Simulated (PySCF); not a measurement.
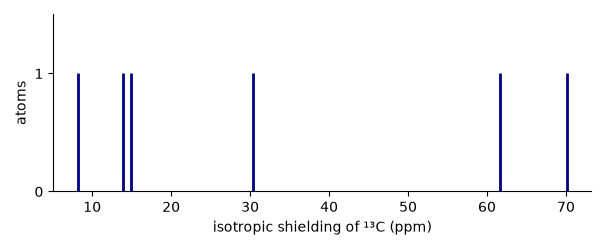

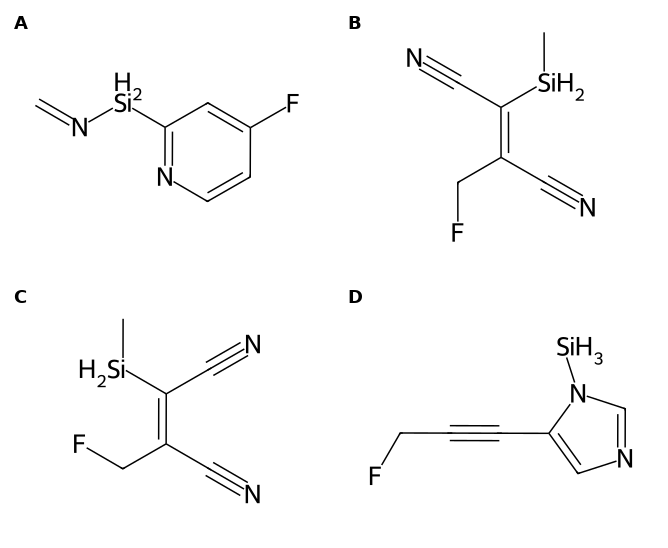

The sticks are computed shieldings of one of the molecules, for one fixed geometry (GFN2-xTB) with near-equal lines merged to their mean. Low shielding means a high chemical shift. Method: GIAO PBE0/pcSseg-1 NMR shielding, non-relativistic, gas phase (PySCF 2.14.0).

Which molecule gives this pattern?

Answer. A, `C=N[SiH2]c1cc(F)ccn1`. Its 6 C atoms give lines at 8.2, 13.9, 14.9, 30.4, 61.6, 70.1 ppm.

The geometry is semi-empirical. Around Si such bond lengths and angles can be off by a tenth of an ångström or more and by several degrees, and values that hang on the shape move with them.

Timing: 4 timed runs behind this (PBE0/pcSseg-1 NMR shielding; inputs of 17 atoms) needed 72 to 92 s of wall time each, on one thread of Arm Neoverse N1. The hosts were shared, so the times are rough.
